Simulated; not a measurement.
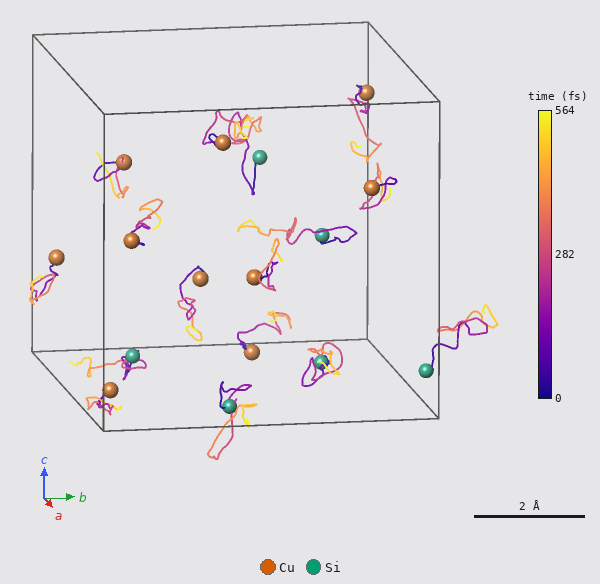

Molecular dynamics of an amorphous cell of composition Cu5Si3 (16 atoms in the cell), 564 fs long. Lines trace each atom's path, coloured by time; spheres stand at the starting positions. Seen slightly off an axis in the simulation cell.

The calculation used an electronic-structure code, DFT PBE, scalar-relativistic, plane waves, PAW. Settings: plane-wave cutoff 420 eV; k-point mesh 1 × 1 × 1; Fermi-Dirac smearing 0.185 eV; volume 1.05 times that of the reference cell; set temperature 2150 K; time step 3 fs.

Input
```yaml
crystal:
  lattice:
    - [6.033308, -0.068701, 0.033986]
    - [-0.068701, 6.311354, -0.070802]
    - [0.033986, -0.070802, 5.992716]
  atoms:
    - { symbol: Cu, position: [0.6536779812, 0.1566073242, 0.5080809236] }
    - { symbol: Cu, position: [0.7830466628, 0.4953061273, 0.4111799339] }
    - { symbol: Cu, position: [0.5560838015, 0.1150793767, 0.0138620316] }
    - { symbol: Cu, position: [0.7699211667, 0.8476880584, 0.6762386836] }
    - { symbol: Cu, position: [0.0802491236, 0.2557179397, 0.6078623878] }
    - { symbol: Cu, position: [0.5104405412, 0.4590184419, 0.7695543367] }
    - { symbol: Cu, position: [0.1346812823, 0.9665251295, 0.8126965204] }
    - { symbol: Cu, position: [0.38358371, 0.4198671867, 0.3099861613] }
    - { symbol: Cu, position: [0.1129958888, 0.6314143991, 0.0019418957] }
    - { symbol: Cu, position: [0.2218232276, 0.0250864685, 0.3518772018] }
    - { symbol: Si, position: [0.1049629723, 0.6554034829, 0.613774518] }
    - { symbol: Si, position: [0.4674569727, 0.7629109628, 0.0538495043] }
    - { symbol: Si, position: [0.8069237923, 0.4170946704, 0.013094575] }
    - { symbol: Si, position: [0.2028108868, 0.2568915311, 0.0272681542] }
    - { symbol: Si, position: [0.4335170961, 0.7716824658, 0.4455514897] }
    - { symbol: Si, position: [0.8924324208, 0.9846454011, 0.1247336576] }
  symmetry: { detect: false }
basis:
  ecutwfc: 420
  xc_grid: 1
kpoints:
  mp_grid: { grid: [1, 1, 1], shift: [0.25, 0.25, 0.25] }
hamiltonian:
  xc: pbe
scf:
  occupations: { method: fermi_dirac, width: 0.1853 }
  lower_state_search: "off"
  convergence: { dr2_threshold: 1.0e-05 }
output:
  forces: true
  stress: true
md:
  timestep: 3.0
  n_steps: 188
  ensemble: nvt_langevin
  friction: 0.03
  temperature: 2150.0
  initial_velocities: maxwell_boltzmann
  seed: 56420
```

Command:
```bash
dft run input.yaml --threads 2 --pin off --max-ram 5120MiB --backend cpu --events-out ev --progress --plain --runs-dir out
```

Question: How do the atoms move?

Answer: In the second half of the run the atoms are, in the root-mean-square, this far from where they began (common drift taken out): Si 0.96 Å, Cu 0.79 Å. That is a large part of the typical shortest distance between atoms in the first frame, about 2.3 Å and still growing: the atoms leave their places as in a liquid. Bond changes: 3 Si–Si bonds form between 69 fs and 216 fs; one Si–Si contact opens and closes in turn; 2 Si–Si bonds break between 276 fs and 495 fs. The mean temperature in the second half is 2103 K (standard deviation 410 K). The potential energy in the second half lies on average 59.2 meV per atom above the first frame. The mean pressure there is 6.8 GPa.

Limits of the set-up: the periodic images lie only 6.0 Å apart, so the values are limited by the cell's size.

The PBE dynamics run behind this (16 atoms in its input) took 5.6 min on 2 threads of Arm Neoverse V2, with a peak memory of 0.47 GiB. The host was shared with other jobs. The program was a development build.
